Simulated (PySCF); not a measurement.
## RuNHO$_{3}$ (charge −1): geometry relaxation

RuNHO$_{3}$, charge −1, multiplicity 2, computed with PBE0-D3(BJ)/ma-def2-SVP geometry optimisation, gas phase (PySCF 2.14.0).

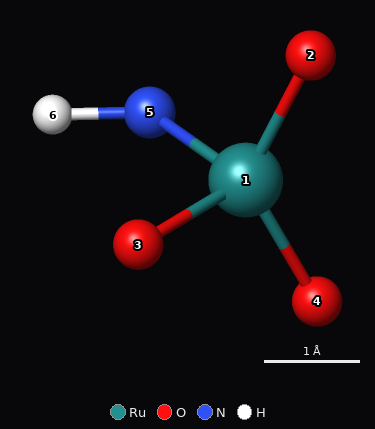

The structure as given in the input (ball-and-stick view, seen at a tilt; atoms are numbered from 1 in the order of the input). Sticks mark near contacts.

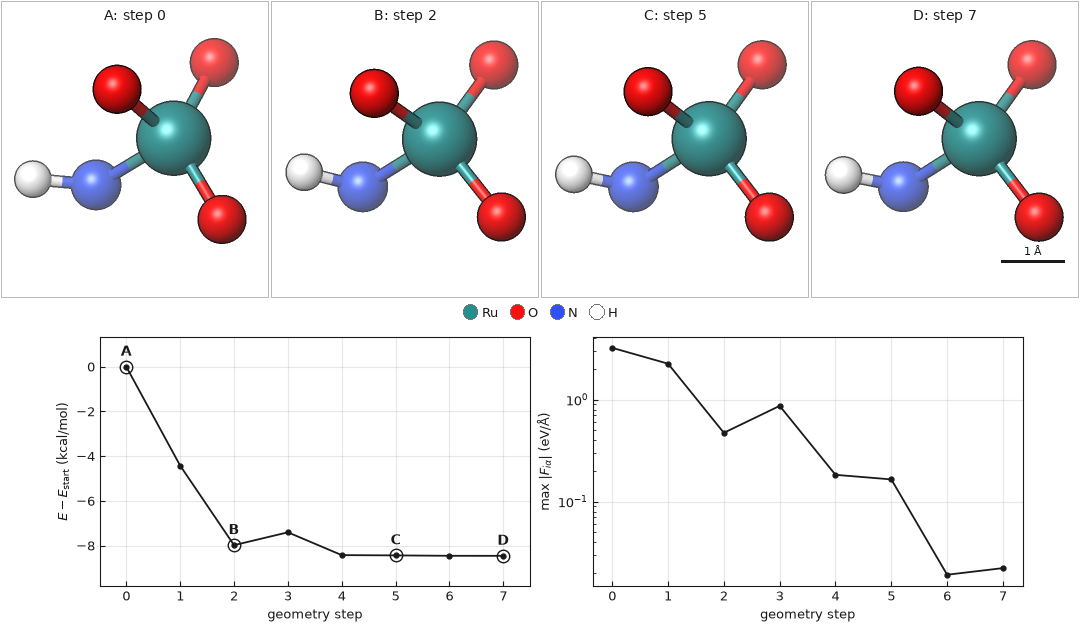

Frames of the relaxation (ball-and-stick view, seen at a tilt) above the curves, on which the letters mark them (steps are counted from 0).

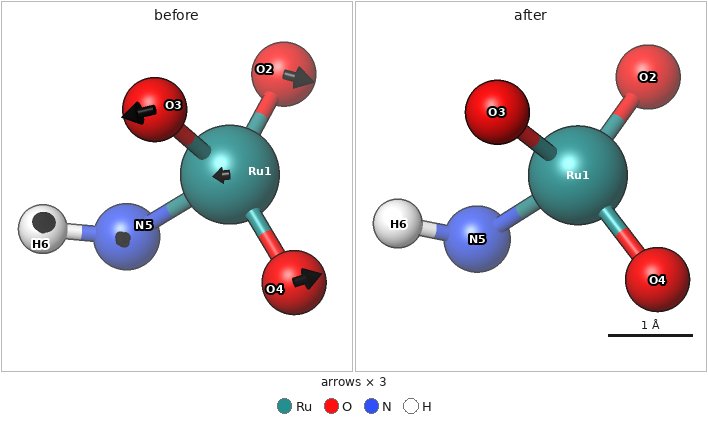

Before (left) and after (right) the relaxation, at one scale (ball-and-stick view, seen at a tilt). The black arrows give the displacements, magnified 3 times. The atom that moves furthest after the best rigid fit is O3 (0.15 Å). Largest moves by element: O 0.15 Å, H 0.14 Å, N 0.07 Å, Ru 0.07 Å. Among the contacts that change: Ru1–O2 1.660 → 1.712 Å, Ru1–N5 1.772 → 1.787 Å, N5–H6 1.024 → 1.032 Å, Ru1–O3 1.725 → 1.721 Å. Among the angles that change: Ru1–N5–H6 122.8° → 109.6°, O2–Ru1–O4 128.7° → 116.1°, O3–Ru1–O4 106.5° → 110.5°. The energy falls by 8.45 kcal/mol in 7 geometry steps. The largest force component goes from 3.2 to 0.022 eV/Å. (Atoms are counted from 1 in the order of the input.)

The input and output of the run follow.

### The input
```
{"job": {"xc": "PBE0", "basis": "ma-def2-SVP", "d3": "d3bj", "grid": 1, "kind": "geom"}, "charge": -1, "multiplicity": 2}
Ru     0.098399     0.462015     0.220995
O      0.280317     0.285735     1.861913
O      1.635799     0.132154    -0.489120
O     -0.545551     1.740627    -0.621183
N     -0.906915    -0.917618    -0.252855
H     -0.549961    -1.699515    -0.809240
```

The first line tells a small driver script what to run in PySCF; the rest is the geometry in Å.

Launch command:
```bash
OMP_NUM_THREADS=1 python <driver script> task.json out
```

### The program's output
```
step   0  E = -375.38396674  max force = 0.062624
step   1  E = -375.39101443  max force = 0.043810
step   2  E = -375.39667985  max force = 0.009198
step   3  E = -375.39576362  max force = 0.016894
step   4  E = -375.39738889  max force = 0.003563
step   5  E = -375.39740791  max force = 0.003212
step   6  E = -375.39743674  max force = 0.000374
step   7  E = -375.39743920  max force = 0.000434
optimisation converged
```

### Trajectory as extended XYZ (Å, eV, eV/Å), 8 frames, from step=0 to step=7
```
6
Properties=species:S:1:pos:R:3:forces:R:3 step=0 energy=-10214.71803
Ru    0.0984    0.4620    0.2210    1.0454  -3.2203  -2.2992
O     0.2803    0.2857    1.8619    0.0732   0.6356   2.9093
O     1.6358    0.1321   -0.4891    0.2854  -0.0101  -0.0627
O    -0.5455    1.7406   -0.6212   -1.1153   2.6913  -0.5837
N    -0.9069   -0.9176   -0.2529   -0.7371  -0.1905   0.1310
H    -0.5500   -1.6995   -0.8092    0.4484   0.0941  -0.0946
6
Properties=species:S:1:pos:R:3:forces:R:3 step=1 energy=-10214.90980
Ru    0.1303    0.3714    0.1553   -0.9478   2.0192   1.5147
O     0.2498    0.4015    1.9273   -0.0785  -0.1414  -2.2528
O     1.6642    0.0614   -0.5360   -0.0225  -0.0709  -0.0321
O    -0.5710    1.8501   -0.5358    0.9383  -1.9266   0.7569
N    -0.9565   -0.9715   -0.2689   -0.0094   0.0117  -0.0094
H    -0.5042   -1.7104   -0.8314    0.1198   0.1080   0.0227
6
Properties=species:S:1:pos:R:3:forces:R:3 step=2 energy=-10215.06397
Ru    0.0796    0.4029    0.1918    0.1562   0.4093   0.2189
O     0.2059    0.4206    1.9097   -0.0163  -0.1144  -0.4730
O     1.5714   -0.0417   -0.5575   -0.1382   0.2146   0.1549
O    -0.5887    1.8342   -0.4943    0.1854  -0.4402   0.0714
N    -0.9292   -0.9879   -0.2928   -0.0328  -0.1123  -0.0408
H    -0.3270   -1.6248   -0.8466   -0.1543   0.0429   0.0685
6
Properties=species:S:1:pos:R:3:forces:R:3 step=3 energy=-10215.03903
Ru    0.1312    0.3861    0.1668   -0.5535  -0.5550  -0.1515
O     0.2698    0.3668    1.8566    0.0938   0.1614   0.8687
O     1.6562    0.0599   -0.5259    0.5039  -0.3028  -0.3291
O    -0.5196    1.7779   -0.5501   -0.2619   0.8030  -0.2459
N    -0.9969   -0.9408   -0.2417    0.1472  -0.0075  -0.0602
H    -0.5278   -1.6617   -0.8059    0.0705  -0.0991  -0.0820
6
Properties=species:S:1:pos:R:3:forces:R:3 step=4 energy=-10215.08326
Ru    0.0939    0.3973    0.1864    0.1832  -0.0359  -0.0617
O     0.2226    0.3974    1.8944   -0.0286  -0.0053  -0.0301
O     1.6210    0.0281   -0.5263   -0.1725   0.0136   0.0669
O    -0.5638    1.8117   -0.5201   -0.0065  -0.0241   0.0014
N    -0.9459   -0.9786   -0.2809   -0.0277   0.0445   0.0383
H    -0.4160   -1.6599   -0.8456    0.0521   0.0072  -0.0149
6
Properties=species:S:1:pos:R:3:forces:R:3 step=5 energy=-10215.08378
Ru    0.0940    0.3978    0.1864   -0.1652   0.0913   0.1231
O     0.2145    0.4024    1.8957    0.0012  -0.0034  -0.0461
O     1.6041    0.0025   -0.5291    0.1484  -0.0185  -0.0593
O    -0.5637    1.8126   -0.5219    0.0285  -0.0352  -0.0023
N    -0.9471   -0.9777   -0.2799    0.0303  -0.0354  -0.0289
H    -0.3893   -1.6398   -0.8446   -0.0433   0.0012   0.0135
6
Properties=species:S:1:pos:R:3:forces:R:3 step=6 energy=-10215.08456
Ru    0.0921    0.3984    0.1876    0.0192  -0.0084   0.0066
O     0.2102    0.4016    1.8958   -0.0121   0.0035   0.0007
O     1.6125    0.0135   -0.5214   -0.0026   0.0026   0.0029
O    -0.5636    1.8102   -0.5252   -0.0027   0.0032  -0.0097
N    -0.9440   -0.9797   -0.2819    0.0009  -0.0025  -0.0017
H    -0.3951   -1.6468   -0.8475   -0.0027   0.0017   0.0012
6
Properties=species:S:1:pos:R:3:forces:R:3 step=7 energy=-10215.08463
Ru    0.0911    0.3983    0.1878    0.0223  -0.0058   0.0033
O     0.2018    0.4037    1.8965   -0.0132   0.0035  -0.0002
O     1.6157    0.0159   -0.5135   -0.0070   0.0012   0.0038
O    -0.5633    1.8084   -0.5298   -0.0020   0.0001  -0.0073
N    -0.9414   -0.9816   -0.2841   -0.0024   0.0010   0.0001
H    -0.3916   -1.6478   -0.8496    0.0024   0.0000   0.0001
```

### Key numbers

| quantity | value |
| --- | --- |
| outcome | converged |
| total energy | −375.397439 hartree |
| ⟨S²⟩ | 0.773 |
| point group | Cs |
| hardware | 1 CPU thread, shared host |
| wall time | 70 s |
| peak memory | 0.5 GiB |

Hardware: one thread of Intel Xeon 6975P-C. The machine was shared with other jobs.
